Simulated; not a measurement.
# ClF5H2SW: the cost of one run

All numbers below are computed with an electronic-structure code (RHF/def2-SVP).

## 1. The structure to begin with

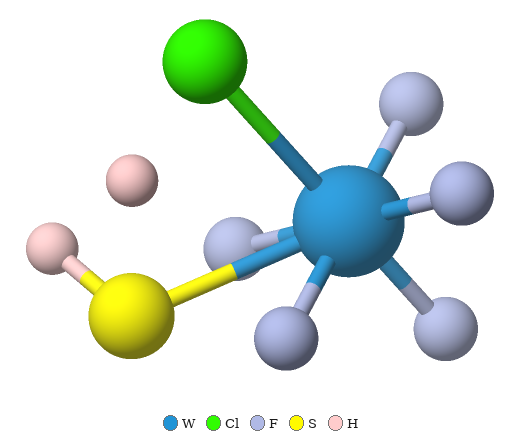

Start, viewed from a chosen angle; tungsten blue, chlorine green, fluorine light blue, sulfur yellow, hydrogen pink.

Coordinates:

```xyz
10

W     0.0000    0.0000    0.0000
Cl    0.0000    0.0000    2.7400
F     1.8500    0.0000    0.0000
F     0.0000    1.8500    0.0000
F    -1.8500    0.0000    0.0000
F     0.0000   -1.8500    0.0000
F     0.0000    0.0000   -1.8500
S     1.7875    1.8621    0.8577
H     2.8002    1.2341    1.5926
H     1.0638    1.1082    2.1767
```

## 2. Pulling towards end A

Springs on the bonds that form and break draw the guess towards this end; the thresholds are loose.

File input.yaml:

```yaml
crystal:
  periodic: [false, false, false]
  atoms:
    - { symbol: W, position_ang: [0.0, 0.0, 0.0] }
    - { symbol: Cl, position_ang: [0.0, 0.0, 2.74] }
    - { symbol: F, position_ang: [1.85, 0.0, 0.0] }
    - { symbol: F, position_ang: [0.0, 1.85, 0.0] }
    - { symbol: F, position_ang: [-1.85, 0.0, 0.0] }
    - { symbol: F, position_ang: [0.0, -1.85, 0.0] }
    - { symbol: F, position_ang: [0.0, 0.0, -1.85] }
    - { symbol: S, position_ang: [1.7875, 1.8621, 0.8577] }
    - { symbol: H, position_ang: [2.8002, 1.2341, 1.5926] }
    - { symbol: H, position_ang: [1.0638, 1.1082, 2.1767] }
basis:
  gaussian: { orbitals: def2-SVP }
hamiltonian:
  xc: hf
relax:
  f_tol: 0.15
  max_steps: 25
  restrain:
    - { distance: [0, 7], at: 3.62, k: 30.0 }
    - { distance: [9, 1], at: 2.57, k: 30.0 }
    - { distance: [0, 1], at: 2.39, k: 30.0 }
    - { distance: [9, 7], at: 1.4, k: 30.0 }
```

Launch:

```
> dft run input.yaml --threads 4 --pin off --max-ram 5120MiB --backend cpu --events-out ev --progress --plain --runs-dir out
```

What time and memory should one allow on 4 threads of Arm Neoverse V2, shared host?

About 24 s, with a peak of 0.49 GiB.
